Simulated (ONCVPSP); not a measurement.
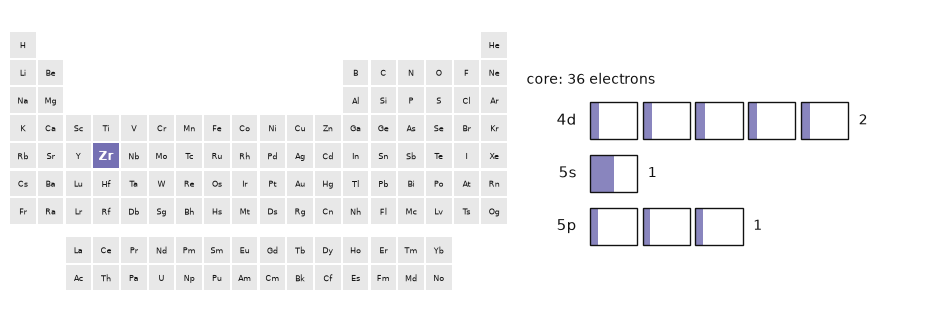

Left, the place of zirconium in the periodic table; right, the valence shells of the reference configuration: a box for each of the 2l + 1 orbitals, shaded by the share of the shell that is filled, with the electron count at the right.

**Pseudopotential generation for Zr (part 1 of 2)**

- system: zirconium (Zr, Z = 40), core [Kr], reference valence 4d2 5s1 5p1, valence charge 4.
- method: ONCV potential, PBE, fully relativistic, made with ONCVPSP 4.0.1

## Key numbers

- outcome: generated, with a spurious state above the valence levels
- cutoffs needed: 8.9 Ha and 10 Ha (the cutoffs at which the residual kinetic energy of the hardest occupied pseudo-wave falls to 1 and 0.1 mHa per electron)
- ghost test: no bound ghost flagged; GHOST(+) flagged for s at -0.59 eV, p3/2 at 52.8 eV, p1/2 at 53.9 eV
- configuration tests: 1 of 4 tests not solved
- largest excitation error among the tests solved: +135 meV (all-electron minus pseudo) for 4d2 5s0 5p0
- clearest signs, in the scattering phases, of states that the all-electron atom lacks: s near 0.0 Ha, p3/2 near 1.9 Ha, p1/2 near 2.0 Ha
- range over which the phases arctan(r R′/R) at the test radius agree within 0.05 rad (a looser test near the poles than one of phase shifts): s: up to about -0.1 Ha; p3/2: between about -1.1 and 1.6 Ha; p1/2: between about -1.2 and 1.6 Ha; d5/2: up to about 3.3 Ha; d3/2: up to about 3.3 Ha; f7/2: not judged, local potential alone; f5/2: not judged, local potential alone
- hardware: 1 CPU thread, shared host
- wall time: 8.9 s

## Remarks

The scattering phases show an s state near 0.0 Ha, 0.2 Ha above the channel's reference energy, that the all-electron atom lacks, which is too close to the valence region for the potential to be used. Warnings of the program, in the generation or the tests: psatom_r: WARNING lschvkbb convergence error n,l,kap,iter= 1 0 -1; psatom_r: WARNING lschvkbb convergence error n,l,kap,iter= 2 1 -2; psatom_r: WARNING lschvkbb convergence error n,l,kap,iter= 3 2 -3.

## The input
```
# ATOM AND REFERENCE CONFIGURATION
# atsym  z   nc   nv     iexc    psfile
  Zr 40.00    8    3        4      upf
#
#   n    l    f
    1    0    2.00
    2    0    2.00
    2    1    6.00
    3    0    2.00
    3    1    6.00
    3    2   10.00
    4    0    2.00
    4    1    6.00
    4    2    2.00
    5    0    1.00
    5    1    1.00
#
# PSEUDOPOTENTIAL AND OPTIMIZATION
# lmax
    2
#
#   l,   rc,      ep,       ncon, nbas, qcut
    0    3.25    0.00    4    7    1.80
    1    3.35    0.00    4    8    2.80
    2    3.00    0.00    4    8    5.00
#
# LOCAL POTENTIAL
# lloc, lpopt,  rc(5),   dvloc0
    4    5    2.05    2.00
#
# VANDERBILT-KLEINMAN-BYLANDER PROJECTORs
# l, nproj, debl
    0    1    2.40
    1    2    1.30
    2    2    2.20
#
# MODEL CORE CHARGE
# icmod, fcfact, rcfact
    0    0.00    0.00
#
# LOG DERIVATIVE ANALYSIS
# epsh1, epsh2, depsh
   -2.00    5.00    0.02
#
# OUTPUT GRID
# rlmax, drl
    6.00    0.01
#
# TEST CONFIGURATIONS
# ncnf
    4
# nvcnf
#   n    l    f
    3
    4    2    2.00
    5    0    2.00
    5    1    0.00
#
    3
    4    2    2.00
    5    0    1.00
    5    1    0.00
#
    3
    4    2    2.00
    5    0    0.00
    5    1    0.00
#
    3
    4    2    3.00
    5    0    1.00
    5    1    0.00
#
```

Launched with:
```bash
oncvpspr.x < Zr.dat > Zr.out
```

## Output (extracts)
```
ONCVPSP  (Optimized Norm-Conservinng Vanderbilt PSeudopotential)
relativistic version 4.0.1

#   n    l    f        energy (Ha)
    1    0    2.00    -6.5481820D+02
    2    0    2.00    -9.0753497D+01
    2    1    6.00    -7.9921994D+01    -8.3077227D+01
    3    0    2.00    -1.4912177D+01
    3    1    6.00    -1.1552546D+01    -1.2054842D+01
    3    2   10.00    -6.4247603D+00    -6.5165127D+00
    4    0    2.00    -2.0476033D+00
    4    1    6.00    -1.2170247D+00    -1.2822496D+00
    4    2    2.00    -1.6898027D-01    -1.7393425D-01
    5    0    1.00    -1.8946831D-01
    5    1    1.00    -7.3871846D-02    -7.7849924D-02

Reference configufation results
  iterations    25
  all-electron total energy (Ha)   -3.59884429D+03

Begin loop to  construct optimized pseudo wave functions
and semi-local pseudopoentials for all angular momenta

Calculating optimized projector #   1

 for l=   0

    Fraction of norm inside rc  0.421037
    Optimizing pswf for qcut=   1.80 a_B^-1,  ecut=   1.61 Ha
    Residual kinetic energy error=  3.62D-03 Ha

    Energy error per electron        Cutoff
         Ha          eV             Ha
         0.01000     0.27211        1.18
         0.00100     0.02721        3.74
         0.00010     0.00272        9.95
         0.00001     0.00027       11.86

   Wellstate for l =  1  n =  7 kap= -2
     eigenvalue =   1.2261
     asymptotic potential =   1.7261
     half-point radius =  6.1905

Calculating optimized projector #   1

 for l=   1

    Fraction of norm inside rc  0.186969
    Optimizing pswf for qcut=   2.80 a_B^-1,  ecut=   3.93 Ha
    Residual kinetic energy error=  7.57D-06 Ha

    Energy error per electron        Cutoff
         Ha          eV             Ha
         0.01000     0.27211        0.36
         0.00100     0.02721        1.47
         0.00010     0.00272        2.39
         0.00001     0.00027        3.36

Calculating optimized projector #   2

 for l=   1

    Fraction of norm inside rc  0.193091
    Optimizing pswf for qcut=   2.80 a_B^-1,  ecut=   3.93 Ha
    Residual kinetic energy error=  2.24D-03 Ha

    Energy error per electron        Cutoff
         Ha          eV             Ha
         0.01000     0.27211        2.87
         0.00100     0.02721       11.45
         0.00010     0.00272       23.18
         0.00001     0.00027       28.73

   Wellstate for l =  1  n =  7 kap=  1
     eigenvalue =   1.2222

Calculating optimized projector #   1

 for l=   1

    Fraction of norm inside rc  0.204556
    Optimizing pswf for qcut=   2.80 a_B^-1,  ecut=   3.93 Ha
    Residual kinetic energy error=  2.85D-06 Ha

    Energy error per electron        Cutoff
         Ha          eV             Ha
         0.01000     0.27211        0.39
         0.00100     0.02721        1.63
         0.00010     0.00272        2.54
         0.00001     0.00027        3.54

Calculating optimized projector #   2

 for l=   1

    Fraction of norm inside rc  0.194019
    Optimizing pswf for qcut=   2.80 a_B^-1,  ecut=   3.93 Ha
    Residual kinetic energy error=  1.07D-03 Ha

    Energy error per electron        Cutoff
         Ha          eV             Ha
         0.01000     0.27211        2.90
         0.00100     0.02721        4.57
         0.00010     0.00272       22.10
         0.00001     0.00027       26.94

   Wellstate for l =  2  n =  7 kap= -3
     eigenvalue =   2.0310
     asymptotic potential =   2.5310
     half-point radius =  5.4298

Calculating optimized projector #   1

 for l=   2

    Fraction of norm inside rc  0.799346
    Optimizing pswf for qcut=   5.00 a_B^-1,  ecut=  12.48 Ha
    Residual kinetic energy error=  1.97D-06 Ha

    Energy error per electron        Cutoff
         Ha          eV             Ha
         0.01000     0.27211        7.06
         0.00100     0.02721        8.91
         0.00010     0.00272       10.46
         0.00001     0.00027       11.62

Calculating optimized projector #   2

 for l=   2

    Fraction of norm inside rc  0.219477
    Optimizing pswf for qcut=   5.00 a_B^-1,  ecut=  12.48 Ha
    Residual kinetic energy error=  1.21D-04 Ha

    Energy error per electron        Cutoff
         Ha          eV             Ha
         0.01000     0.27211        9.07
         0.00100     0.02721       10.98
         0.00010     0.00272       13.27
         0.00001     0.00027       31.89

   Wellstate for l =  2  n =  7 kap=  2
     eigenvalue =   2.0261

Calculating optimized projector #   1

 for l=   2

    Fraction of norm inside rc  0.806547
    Optimizing pswf for qcut=   5.00 a_B^-1,  ecut=  12.48 Ha
    Residual kinetic energy error=  2.08D-06 Ha

    Energy error per electron        Cutoff
         Ha          eV             Ha
         0.01000     0.27211        7.11
         0.00100     0.02721        8.95
         0.00010     0.00272       10.49
         0.00001     0.00027       11.65

Calculating optimized projector #   2

 for l=   2

    Fraction of norm inside rc  0.219721
    Optimizing pswf for qcut=   5.00 a_B^-1,  ecut=  12.48 Ha
    Residual kinetic energy error=  1.27D-04 Ha

    Energy error per electron        Cutoff
         Ha          eV             Ha
         0.01000     0.27211        9.10
         0.00100     0.02721       11.01
         0.00010     0.00272       13.47
         0.00001     0.00027       32.07

Construct Vanderbilt / Kleinmman-Bylander projectors

B matrix Hermiticity error, ll=  1  kap= -2
   1   2   -3.1265D-05

  Orthonormal projector coefficients  1.7677E+00  3.0698E-01

B matrix Hermiticity error, ll=  1  kap=  1
   1   2   -3.1966D-05

  Orthonormal projector coefficients  1.7227E+00  2.7265E-01

B matrix Hermiticity error, ll=  2  kap= -3
   1   2    8.2298D-05

  Orthonormal projector coefficients -1.8096E+00 -4.6665E-01

B matrix Hermiticity error, ll=  2  kap=  2
   1   2    8.3676D-05

  Orthonormal projector coefficients -1.8331E+00 -4.7749E-01

 Orthonormal scalar projector coefficients, l =  1
  1.7495E+00  2.9457E-01  4.0662E-03  6.9174E-05

 Orthonormal spin-orbit projector coefficients, l =  1
  1.2730E-01 -9.0287E-02  1.8564E-02 -2.7174E-03

 Orthonormal scalar projector coefficients, l =  2
 -1.8190E+00 -4.7099E-01 -1.1210E-06 -2.2158E-07

 Orthonormal spin-orbit projector coefficients, l =  2
  9.8876E-03  3.9511E-03 -8.3168E-05 -2.9109E-05

Pseudoatom total energy   -2.634287

Diagnostic tests using Vanderbilt-Kleinman-Bylander pseudopotentials
  relativistic with J = L +/- 1/2 projectors

   l  kap   rcore       rmatch      e in        delta e    norm test   slope test

   0  -1   3.2636217   3.3627123  -0.1894683  -0.0000003   0.9999999   1.0000076

   1  -2   3.3627123   3.4648116  -0.0738718  -0.0000000   1.0000069   1.0000036
   1   1   3.3627123   3.4648116  -0.0778499   0.0000005   1.0000087   1.0000094
   1  -2   3.3627123   3.4648116   1.2261281   0.0000031   1.0001305   1.0001305
   1   1   3.3627123   3.4648116   1.2157775   0.0000037   1.0001251   1.0001251

   2  -3   3.0014291   3.0925590  -0.1689803  -0.0000006   1.0000284   1.0000349
   2   2   3.0014291   3.0925590  -0.1739342  -0.0000000   1.0000314   1.0000287
   2  -3   3.0014291   3.0925590   2.0310197   0.0000014   1.0000568   1.0000568
   2   2   3.0014291   3.0925590   2.0281293   0.0000013   1.0000568   1.0000568

Diagnostic tests using Vanderbilt-Kleinman-Bylander pseudopotentials
  relativistic with scalar and spin-orbit non-local projectors

   l  kap   rcore       rmatch      e in        delta e    norm test   slope test

   0  -1   3.2636217   3.3627123  -0.1894683  -0.0000003   0.9999999   1.0000076

   1  -2   3.3627123   3.4648116  -0.0738718  -0.0000008   1.0000017   1.0000273
   1   1   3.3627123   3.4648116  -0.0778499  -0.0000003   1.0000037   1.0000386
   1  -2   3.3627123   3.4648116   1.2261281   0.0000030   1.0001308   1.0001308
   1   1   3.3627123   3.4648116   1.2157775   0.0000036   1.0001258   1.0001258

   2  -3   3.0014291   3.0925590  -0.1689803  -0.0000005   1.0000284   1.0000352
   2   2   3.0014291   3.0925590  -0.1739342   0.0000000   1.0000314   1.0000290
   2  -3   3.0014291   3.0925590   2.0310197   0.0000016   1.0000568   1.0000568
   2   2   3.0014291   3.0925590   2.0281293   0.0000014   1.0000568   1.0000568

Ghost test for J = L + 1/2

 Testing for bound ghosts
   n   l    E NL Schr. Eq   E Basis Diag.   E Cutoff

   1   0       -0.189469       -0.188833     11.75

   2   1       -0.073872       -0.069073     26.55

   3   2       -0.168981       -0.168798     38.29

 Testing for highly-localized positive-energy ghosts
       l    <radius>/rc     E Basis Diag.   E Cutoff

       0        0.371683       -0.021749     11.75  WARNING - GHOST(+)

       1        0.835899        1.941285     26.55  WARNING - GHOST(+)

Ghost test for J = L - 1/2

 Testing for bound ghosts
   n   l    E NL Schr. Eq   E Basis Diag.   E Cutoff

   1   0       -0.189469       -0.188833     11.75

   2   1       -0.077849       -0.073598     26.55

   3   2       -0.173934       -0.173771     38.29

 Testing for highly-localized positive-energy ghosts
       l    <radius>/rc     E Basis Diag.   E Cutoff

       0        0.371683       -0.021749     11.75  WARNING - GHOST(+)

       1        0.981517        1.980860     26.55  WARNING - GHOST(+)

Test configuration 0

   n   l kap    f        eae           eps        diff
   1   0  -1  2.0000 -654.81820163
   2   0  -1  2.0000  -90.75349714
   2   1  -2  4.0000  -79.92199362
   2   1   1  2.0000  -83.07722658
   3   0  -1  2.0000  -14.91217750
   3   1  -2  4.0000  -11.55254578
   3   1   1  2.0000  -12.05484175
   3   2  -3  6.0000   -6.42476027
   3   2   2  4.0000   -6.51651273
   4   0  -1  2.0000   -2.04760333
   4   1  -2  4.0000   -1.21702474
   4   1   1  2.0000   -1.28224957
   4   2  -3  1.2000   -0.16898027   -0.16898082   -5.56E-07
   4   2   2  0.8000   -0.17393425   -0.17393426   -1.41E-08
   5   0  -1  1.0000   -0.18946831   -0.18946860   -2.87E-07
   5   1  -2  0.6667   -0.07387185   -0.07387187   -2.65E-08
   5   1   1  0.3333   -0.07784992   -0.07784943    4.98E-07

    Total energies and differences
      AE_ref= -3.59884429E+03  AE_tst= -3.59884429E+03  dif=  0.00E+00
      PS_ref= -2.63428701E+00  PS_tst= -2.63428701E+00  dif= -4.44E-16
      PSP excitation error=  4.44E-16

Test configuration 1

   n   l kap    f        eae           eps        diff
   1   0  -1  2.0000 -654.77211931
   2   0  -1  2.0000  -90.70836883
   2   1  -2  4.0000  -79.87686378
   2   1   1  2.0000  -83.03208626
   3   0  -1  2.0000  -14.86673142
   3   1  -2  4.0000  -11.50712490
   3   1   1  2.0000  -12.00941668
   3   2  -3  6.0000   -6.37942064
   3   2   2  4.0000   -6.47117294
   4   0  -1  2.0000   -2.00212080
   4   1  -2  4.0000   -1.17174569
   4   1   1  2.0000   -1.23692299
   4   2  -3  1.2000   -0.13039644   -0.13025993    1.37E-04
   4   2   2  0.8000   -0.13513378   -0.13495951    1.74E-04
   5   0  -1  2.0000   -0.16313057   -0.16386997   -7.39E-04
   5   1  -2  0.0000   -0.05286461   -0.05286461    0.00E+00
   5   1   1  0.0000   -0.05645211   -0.05645211    0.00E+00

    Total energies and differences
      AE_ref= -3.59884429E+03  AE_tst= -3.59895598E+03  dif= -1.12E-01
      PS_ref= -2.63428701E+00  PS_tst= -2.74622637E+00  dif= -1.12E-01
      PSP excitation error=  2.45E-04

Test configuration 2

   n   l kap    f        eae           eps        diff
   1   0  -1  2.0000 -655.02003005
   2   0  -1  2.0000  -90.95380611
   2   1  -2  4.0000  -80.12245378
   2   1   1  2.0000  -83.27772176
   3   0  -1  2.0000  -15.11233182
   3   1  -2  4.0000  -11.75269547
   3   1   1  2.0000  -12.25499819
   3   2  -3  6.0000   -6.62482104
   3   2   2  4.0000   -6.71657545
   4   0  -1  2.0000   -2.24737720
   4   1  -2  4.0000   -1.41719108
   4   1   1  2.0000   -1.48235187
   4   2  -3  1.2000   -0.36476599   -0.36317545    1.59E-03
   4   2   2  0.8000   -0.36995486   -0.36836484    1.59E-03
   5   0  -1  1.0000   -0.36541470   -0.36416927    1.25E-03
   5   1  -2  0.0000   -0.22823644   -0.22823644    0.00E+00
   5   1   1  0.0000   -0.23406793   -0.23406793    0.00E+00

    Total energies and differences
      AE_ref= -3.59884429E+03  AE_tst= -3.59869368E+03  dif=  1.51E-01
      PS_ref= -2.63428701E+00  PS_tst= -2.48383564E+00  dif=  1.50E-01
      PSP excitation error=  1.56E-04

Test configuration 3
```

(Continued in part 2.)
